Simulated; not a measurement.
## ZnGaAsSe (zincblende [110] superlattice) (Pmn2_1): the gap up the ladder of methods

What gap does each level of theory give for ZnGaAsSe (zincblende [110] superlattice) (Pmn2_1), and in what time?

Program: an electronic-structure code. Level of theory: density functionals, hybrids and G0W0, plane waves, PAW. Results are calculated unless marked as measured.

The structure was built from a prototype and need not be the compound's stable phase.

### 1. Set-up

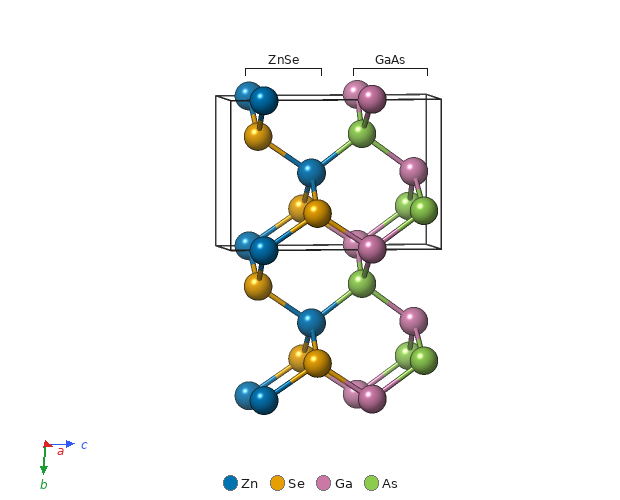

The cell as given, from the side, with the c axis across the page (zinc blue, selenium orange, gallium pink, arsenic green). 1×2×1 cells are drawn. Some periodic images of atoms are drawn too.

Coordinates:

```cif
data_structure
_symmetry_space_group_name_H-M 'P 1'
_symmetry_Int_Tables_number 1
_cell_length_a 3.9475
_cell_length_b 5.5869
_cell_length_c 7.9127
_cell_angle_alpha 90.001
_cell_angle_beta 90.000
_cell_angle_gamma 90.000
_cell_volume 174.51
loop_
_atom_site_label
_atom_site_type_symbol
_atom_site_fract_x
_atom_site_fract_y
_atom_site_fract_z
_atom_site_occupancy
Zn1 Zn 0.00000 0.00237 0.11959 1
Se2 Se 0.50000 0.25716 0.12689 1
Zn3 Zn 0.50000 0.50245 0.38100 1
Se4 Se 0.00000 0.75718 0.37373 1
Ga5 Ga 0.00000 0.99706 0.63388 1
As6 As 0.50000 0.24341 0.62079 1
Ga7 Ga 0.50000 0.49701 0.86677 1
As8 As 0.00000 0.74337 0.87979 1
```

The structure was relaxed with LDA. The runs that relaxed it are not among those shown.

The logs state that the PAW files were generated under PBE.

### 2. LDA on the 6×4×4 mesh

Levels along a band path and on the mesh show where this functional puts the band edges.

This step: DFT, LDA, plane waves, PAW; PAW set soft_1.

Contents of input.yaml:

```yaml
crystal:
  lattice:
    - [3.9474902952, 0.0, 0.0]
    - [0.0, 5.5868517694, -4.51859e-05]
    - [0.0, -6.39026e-05, 7.9126619989]
  atoms:
    - { symbol: Zn, position: [0.0, 0.0023672266, 0.1195904143] }
    - { symbol: Se, position: [0.5, 0.2571568291, 0.1268947761] }
    - { symbol: Zn, position: [0.5, 0.502451276, 0.3810019421] }
    - { symbol: Se, position: [0.0, 0.7571750572, 0.3737341207] }
    - { symbol: Ga, position: [0.0, -0.0029357275, 0.6338802184] }
    - { symbol: As, position: [0.5, 0.243410186, 0.6207921976] }
    - { symbol: Ga, position: [0.5, 0.497005228, 0.8667685956] }
    - { symbol: As, position: [0.0, 0.7433699246, 0.87979328] }
kpoints:
  mp_grid: { grid: [6, 4, 4] }
  band_path:
    path:
      - [0.0, 0.0, 0.0]
      - [-0.5, 0.0, 0.0]
      - [-0.5, 0.0, 0.5]
      - [0.0, 0.0, 0.5]
      - [0.0, 0.0, 0.0]
      - [0.0, -0.5, 0.5]
      - [-0.5, -0.5, 0.5]
      - [-0.5, 0.0, 0.0]
      - [-0.5, -0.5, 0.0]
      - [0.0, -0.5, 0.0]
      - [0.0, 0.0, 0.0]
    npoints: 10
hamiltonian:
  xc: lda
  pseudopotentials: { kind: paw, paw: { folder: soft_1 }, xc_functional: pbe }
scf:
  occupations: { method: fermi_dirac, width: 0.02 }
  n_extra_bands: 6
output:
  eigenvalues: true
  write_density: true
  write_potential: true
  elf: true
  volumetric_format: npy
```

Started as:

```
dft run input.yaml --threads 4 --pin off --max-ram 17510MiB --backend cpu --events-out ev --progress --plain --runs-dir out
```

Numbers of over 12 decimals in the logs are rounded to 6 here.

The log of the run:

```text
scf.n_extra_bands = 6 over 56 filled bands (N_el = 112.0): the run solves 62 bands
Engine: dft, aarch64-unknown-linux-gnu
Pseudopotentials: kind: paw
Pseudopotential: Zn, paw, valence charge 12, recommended cutoff 420 eV (normal), soft_1/Zn.paw
Pseudopotential: Se, paw, valence charge 16, recommended cutoff 420 eV (normal), soft_1/Se.paw
Pseudopotential: Ga, paw, valence charge 13, recommended cutoff 420 eV (normal), soft_1/Ga.paw
Pseudopotential: As, paw, valence charge 15, recommended cutoff 420 eV (normal), soft_1/As.paw
Functional definition: SPW92
  exchange = slater_x
  correlation = pw_c
Crystal: 8 atoms, lattice volume = 174.506 Å³
Basis set: ecut = 420 eV, 3409 PW (Γ)
Bands: 62, of which v1, the nominal top of the filled ones, is band 56 counted from 1 (55 counted from 0)
Symmetry: 2 space group operations
Space group: Pm (ITA 6), of the structure as read, at distance tolerance 5.6e-5 Å
k-points: 40 of 96 (time reversal used)
Non-local potential: Zn, projectors of the file, l = 0: 2, l = 1: 2, l = 2: 3, l = 3: 1
Non-local potential: Se, projectors of the file, l = 0: 2, l = 1: 2, l = 2: 3, l = 3: 1
Non-local potential: Ga, projectors of the file, l = 0: 2, l = 1: 2, l = 2: 3, l = 3: 1
Non-local potential: As, projectors of the file, l = 0: 2, l = 1: 2, l = 2: 3, l = 3: 1
PAW form: soft (Blöchl's): semilocal exchange-correlation on the pseudo side does not see the compensation charge
PAW frozen core: Zn, regenerated for the run's functional, and the local potential with it (the file was generated under x = pbe(κ = 0.804, μ = 0.219515), c = pbe(β = 0.066725))
PAW frozen core: Se, regenerated for the run's functional, and the local potential with it (the file was generated under x = pbe(κ = 0.804, μ = 0.219515), c = pbe(β = 0.066725))
PAW frozen core: Ga, regenerated for the run's functional, and the local potential with it (the file was generated under x = pbe(κ = 0.804, μ = 0.219515), c = pbe(β = 0.066725))
PAW frozen core: As, regenerated for the run's functional, and the local potential with it (the file was generated under x = pbe(κ = 0.804, μ = 0.219515), c = pbe(β = 0.066725))
PAW one-centre angular grid: Zn, 590 points (default); XC on 64 Gauss nodes
PAW one-centre angular grid: Se, 590 points (default); XC on 64 Gauss nodes
PAW one-centre angular grid: Ga, 590 points (default); XC on 64 Gauss nodes
PAW one-centre angular grid: As, 590 points (default); XC on 64 Gauss nodes
Initial density: superposition of atomic densities (chi_scale 0.1, normalization cell, long waves kept (reshape's long-wave potential 0.28 eV rms))
Initial wavefunctions: pseudopotential atomic-orbital guess
Functional: x = slater, c = lda
SCF iter   1: F=—  HF=-34226.879380 eV  |F-HF|=—  |Δ(HF+E_count)|=         —  Δρ=5.37e-2  dr2=1.01e1  ethr=3.10e-3  ⟨swp⟩=6.1  Hψ=9878  notcnv=0
preconditioner: auto → Resta (q_TF=auto, 2.534 Å⁻¹)  ε∞=4.8  [insulator: Δε(μ)=0.246 eV  Ē_g=12.161 eV  σ=0.020 eV  W_gap=1.00  n_scr=52 (ndim 8)  ℏωp=23.9 eV  f_vac=0.013  D(μ)=0.01/eV (n_scr^D=0)  ε∞_Penn≈4.8]
SCF iter   2: F=—  HF=-34224.710044 eV  |F-HF|=—  |Δ(HF+E_count)|=    2.17e0  Δρ=2.30e-2  dr2=1.50e0  ethr=3.10e-3  ⟨swp⟩=3.0  Hψ=4199  notcnv=0  defer=67
SCF iter   3: F=—  HF=-34224.249823 eV  |F-HF|=—  |Δ(HF+E_count)|=   4.60e-1  Δρ=1.25e-2  dr2=2.38e-1  ethr=1.33e-3  ⟨swp⟩=3.2  Hψ=5451  notcnv=0  defer=69
SCF iter   4: F=—  HF=-34224.161920 eV  |F-HF|=—  |Δ(HF+E_count)|=   8.79e-2  Δρ=5.25e-3  dr2=4.06e-2  ethr=2.12e-4  ⟨swp⟩=3.1  Hψ=4215  notcnv=0  defer=69
SCF iter   5: F=—  HF=-34224.154820 eV  |F-HF|=—  |Δ(HF+E_count)|=   7.10e-3  Δρ=1.74e-3  dr2=6.02e-3  ethr=3.63e-5  ⟨swp⟩=2.9  Hψ=4116  notcnv=0  defer=71
SCF iter   6: F=—  HF=-34224.153434 eV  |F-HF|=—  |Δ(HF+E_count)|=   1.39e-3  Δρ=7.10e-4  dr2=8.48e-4  ethr=5.37e-6  ⟨swp⟩=2.0  Hψ=4779  notcnv=0  defer=71
SCF iter   7: F=—  HF=-34224.153472 eV  |F-HF|=—  |Δ(HF+E_count)|=   3.78e-5  Δρ=3.87e-4  dr2=2.03e-4  ethr=7.57e-7  ⟨swp⟩=2.0  Hψ=3849  notcnv=0  defer=71
SCF iter   8: F=—  HF=-34224.153436 eV  |F-HF|=—  |Δ(HF+E_count)|=   3.63e-5  Δρ=1.31e-4  dr2=2.74e-5  ethr=1.81e-7  ⟨swp⟩=2.0  Hψ=3849  notcnv=0  defer=71
SCF iter   9: F=—  HF=-34224.153442 eV  |F-HF|=—  |Δ(HF+E_count)|=   6.02e-6  Δρ=2.67e-5  dr2=1.37e-6  ethr=2.45e-8  ⟨swp⟩=2.0  Hψ=4208  notcnv=0  defer=71
SCF iter  10: F=—  HF=-34224.153442 eV  |F-HF|=—  |Δ(HF+E_count)|=   2.55e-7  Δρ=1.49e-5  dr2=2.28e-7  ethr=1.22e-9  ⟨swp⟩=2.0  Hψ=4249  notcnv=0  defer=71
SCF iter  11: F=-34224.153442 eV  HF=-34224.153442 eV  |F-HF|=3.91e-8  |Δ(HF+E_count)|=   4.42e-8  Δρ=6.86e-6  dr2=5.84e-8  ethr=8.93e-11  ⟨swp⟩=11.1  Hψ=10049  notcnv=0
SCF 1 converged in 11 iterations: F = -34224.153442 eV  dr2 = 5.84e-8
[...]
NSCF: frozen V_eff on 101 k-points
SCF converged after 11 iterations
Free energy (F): -34224.153442 eV
Harris-Foulkes:  -34224.153442 eV  (|F-HF|=3.91e-8)
Internal energy: -34224.153442 eV  (E = F + TS)
E sigma→0 (E₀):  -34224.153442 eV
Fermi energy:    7.952281 eV
--- Per-component energies (eV) ---
  E_band       = -1416.904846
  E_kinetic    = 943.955752
  E_local      = -16798.233492  (includes V_loc(G=0)·N_el)
  E_nonlocal   = -19.590199
  E_hartree    = 8647.005774
  E_xc         = -593.999777
  E_vxc        = -548.336085  (∫ρ·V_xc dr)
  E_paw        = -15436.896931  (= ΣΔE_a)
  E_vpaw       = -2288.711124  (= ΣTr[D̂ρ^β])
  E_aug_tail   = -0.001632  (compensation charges beyond the density's cutoff)
  E_ewald      = -10981.549364
  E_core_change = 15.156428  (= ΣΔE_core)
  E_smearing   = -0.000000  (= −TS)
  E_closure    = 0.000000  (closes the sum)
  Σ components = -34224.153442   (vs F -34224.153442, Δ=0.00e0)
--- Band table (eV; the first three rows and the last of 40) ---
  k-point 0: bands = [... 52 lower, 6.3399, 7.4253, 7.4396, 7.5514, 8.3428, 9.3641, 9.7294, 10.7707, ... 2 higher]
  k-point 1: bands = [... 52 lower, 6.2072, 6.7078, 7.0973, 7.5277, 9.3345, 9.5787, 10.4421, 10.5888, ... 2 higher]
  k-point 2: bands = [... 52 lower, 5.9945, 6.4425, 6.9004, 7.4950, 9.7093, 9.9622, 10.3892, 10.4712, ... 2 higher]
  k-point 39: bands = [... 52 lower, 5.4308, 5.4309, 5.8457, 5.8461, 10.7403, 10.7405, 11.4071, 11.4071, ... 2 higher]
```

Elapsed: 36 s, on 4 threads of Arm Neoverse V1, shared host; peak memory 1.1 GiB.

Numbers from this step:

| Item | Value |
| --- | --- |
| filled bands | 56 |
| gap | 0.7914 eV |
| valence top at | Γ |
| conduction bottom at | Γ |
| least direct gap | 0.7914 eV |

Over mesh and path the gap is 0.791 eV, direct, at k = Γ.

### 3. LDA+SOC on the 6×4×4 mesh

This run has two-component orbitals with spin-orbit coupling.

This step: DFT, LDA with spin-orbit coupling, plane waves, PAW; PAW set soft_1.

Changes to input.yaml since step 2:

```diff
@@ -22,21 +22,17 @@
       - [0.0, 0.0, 0.5]
-      - [0.0, 0.0, 0.0]
       - [0.0, -0.5, 0.5]
       - [-0.5, -0.5, 0.5]
-      - [-0.5, 0.0, 0.0]
       - [-0.5, -0.5, 0.0]
       - [0.0, -0.5, 0.0]
-      - [0.0, 0.0, 0.0]
-    npoints: 10
+    npoints: 1
 hamiltonian:
   xc: lda
-  pseudopotentials: { kind: paw, paw: { folder: soft_1 }, xc_functional: pbe }
+  pseudopotentials: { kind: paw_fr, paw: { folder: soft_1 }, xc_functional: pbe }
 scf:
   occupations: { method: fermi_dirac, width: 0.02 }
-  n_extra_bands: 6
+  n_extra_bands: 12
+magnetization:
+  noncollinear: true
+  spin_orbit: true
 output:
   eigenvalues: true
-  write_density: true
-  write_potential: true
-  elf: true
-  volumetric_format: npy
```

The log of the run:

```text
[...]
non-collinear run that drives no moment, with spin-orbit: no starting moment large enough to seed its density (crystal.atoms[].spin), no starting occupations that ask for one, no magnetisation constraint and no magnetic field, so the semilocal B_xc is pinned to zero
Crystal: 8 atoms, lattice volume = 174.506 Å³
Basis set: ecut = 420 eV, 3409 PW (Γ)
Bands: 124, of which v1, the nominal top of the filled ones, is band 112 counted from 1 (111 counted from 0)
Symmetry: 2 space group operations + 2 with time reversal
[...]
k-points: 40 of 96 (time reversal used)
Projection manifold: j_resolved (fully-relativistic pseudo-atomic orbitals)
[...]
SCF iter   1: F=—  HF=-34227.694283 eV  |F-HF|=—  |Δ(HF+E_count)|=         —  Δρ=5.39e-2  dr2=1.01e1  dr2_m=0.00e0 (ungated)  ethr=3.10e-3  |M|=0.00e0 ∫|m|=0.00e0 μB  |m|>n=0.0e0 m-floor=0.0e0 τ_xc=0.0e0  β_m=0.30  ⟨swp⟩=7.5  Hψ=25342  notcnv=0
[...]
site 3: m = (+0.0000, +0.0000, +0.0000) μB, |m| = 0.0000 μB  (R = 1.00 Å)
  site 4: m = (+0.0000, +0.0000, +0.0000) μB, |m| = 0.0000 μB  (R = 0.99 Å)
  site 5: m = (+0.0000, +0.0000, +0.0000) μB, |m| = 0.0000 μB  (R = 0.98 Å)
  site 6: m = (+0.0000, +0.0000, +0.0000) μB, |m| = 0.0000 μB  (R = 0.99 Å)
  site 7: m = (+0.0000, +0.0000, +0.0000) μB, |m| = 0.0000 μB  (R = 0.98 Å)
Free energy (F): -34224.961325 eV
[...]
Internal energy: -34224.961325 eV  (E = F + TS)
E sigma→0 (E₀):  -34224.961325 eV
Fermi energy:    7.989381 eV
[...]
--- Band table (eV; the first three rows and the last of 40) ---
  k-point 0: bands = [... 108 lower, 7.5534, 7.5534, 7.6330, 7.6330, 8.3447, 8.3447, 9.3640, 9.3640, ... 8 higher]
  k-point 1: bands = [... 108 lower, 7.0584, 7.1065, 7.5511, 7.5531, 9.3258, 9.3510, 9.5750, 9.5818, ... 8 higher]
  k-point 2: bands = [... 108 lower, 6.9101, 6.9101, 7.5009, 7.5009, 9.7085, 9.7085, 9.9614, 9.9614, ... 8 higher]
  k-point 39: bands = [... 108 lower, 5.8466, 5.8466, 5.8496, 5.8496, 10.7251, 10.7251, 10.7475, 10.7475, ... 8 higher]
[key lines of the parts left out:]
SCF converged after 11 iterations
Magnetization: |M| = 0.0000 μB,  M = (+0.0000, +0.0000, +0.0000) μB
```

Elapsed: 2.4 min, on 4 threads; peak memory 2.8 GiB; 9.5 min of CPU time.

Numbers from this step:

- gap: 0.7118 eV
- valence top at: Γ
- conduction bottom at: Γ
- least direct gap: 0.7118 eV

Over mesh and listed points the gap is 0.712 eV, direct, at k = Γ. LDA+SOC against LDA: 0.712 − 0.791 = −0.079 eV, with the same mesh, set of files (read in its fully relativistic form for the spin-orbit run) and cutoff, and both edges at the same k points. The spin-orbit run sees mesh and listed points alone, so its gap is an upper bound: the coupling can move an edge off these points, the more so as this crystal has no centre of inversion, and the change over the zone, its sign included where it is small, is not known.

### 4. HSE06 on the 4×4×2 mesh

HSE06 mixes in a quarter of exact exchange at short range.

This step: DFT, HSE06, plane waves, PAW; PAW set soft_1.

Changes to input.yaml since step 3:

```diff
@@ -15,3 +15,3 @@
 kpoints:
-  mp_grid: { grid: [6, 4, 4] }
+  mp_grid: { grid: [4, 4, 2] }
   band_path:
@@ -28,11 +28,12 @@
 hamiltonian:
-  xc: lda
-  pseudopotentials: { kind: paw_fr, paw: { folder: soft_1 }, xc_functional: pbe }
+  xc: hse06
+  pseudopotentials: { kind: paw, paw: { folder: soft_1 } }
 scf:
-  occupations: { method: fermi_dirac, width: 0.02 }
-  n_extra_bands: 12
-magnetization:
-  noncollinear: true
-  spin_orbit: true
+  occupations: { method: fixed }
+  n_extra_bands: 6
 output:
   eigenvalues: true
+  write_density: true
+  write_potential: true
+  elf: true
+  volumetric_format: npy
```

The log of the run:

```text
[...]
davidson cushion auto → on  (no smearing: the cushion is to keep the highest requested band from converging to the state above it; pin scf.eigensolver.cushion to override)
Crystal: 8 atoms, lattice volume = 174.506 Å³
Basis set: ecut = 420 eV, 3409 PW (Γ)
Bands: 62, of which v1, the nominal top of the filled ones, is band 56 counted from 1 (55 counted from 0)
Symmetry: 2 space group operations
[...]
k-points: 18 of 32 (time reversal used)
[...]
Fermi energy:    7.392646 eV
[...]
--- Band table (eV; the first three rows and the last of 18) ---
  k-point 0: bands = [... 52 lower, 6.0744, 7.2466, 7.2484, 7.3926, 9.4197, 10.0232, 10.4738, 11.6633, ... 2 higher]
  k-point 1: bands = [... 52 lower, 5.6845, 6.2906, 6.6104, 7.3547, 10.4213, 10.8681, 11.2464, 11.4886, ... 2 higher]
  k-point 2: bands = [... 52 lower, 5.7993, 6.1247, 6.7492, 6.8728, 10.0813, 10.6874, 10.8981, 11.1471, ... 2 higher]
  k-point 17: bands = [... 52 lower, 5.0815, 5.0816, 5.5955, 5.5960, 11.6027, 11.6029, 12.3976, 12.3976, ... 2 higher]
[key lines of the parts left out:]
Free energy (F): -34865.141907 eV
```

Elapsed: 2.9 min, on 4 threads; peak memory 4.3 GiB.

This step gave:

* gap: 2.027 eV
* valence top at: Γ
* conduction bottom at: Γ
* least direct gap: 2.027 eV
* exact-exchange fraction: 0.25

Over mesh and listed points the gap is 2.027 eV, direct, at k = Γ. HSE06 against LDA: 2.027 − 0.791 = +1.236 eV. The runs also differ in mesh (6×4×4 and 4×4×2), so how much of this comes from the functional alone is not known.

(Continued in part 2 of 2.)

[Paths, hosts, dates, memory and timing lines, banners, echoed tables and standing remarks are left out of the program output.]

[Logs are printed without paths, hosts, clocks, repeated set-up lines and the standing remarks that a program may print on its own settings, such as how far it seeks lower states.]

[Runs of the session that timed out or met a known fault of the program may be left out.]

[Cells called generated may have been cut or substituted from an entry of the Crystallography Open Database or the Materials Project.]

[Hosts, paths, dates, database ids (printed as entryN), source tags and the programs' standing remarks are cut or masked in the printed files.]

[Where an RPA ε∞ is given, it is that of the G0W0 mesh and is not shown converged in it. Names of k-points follow the symmetry that the program found, which can be lower than the space group named. Band edges on a path are those of the sampled points; other points can move an edge, and change direct to indirect where valleys lie close.]

[Hybrid gaps are those of their k-mesh and are not shown converged in it.]
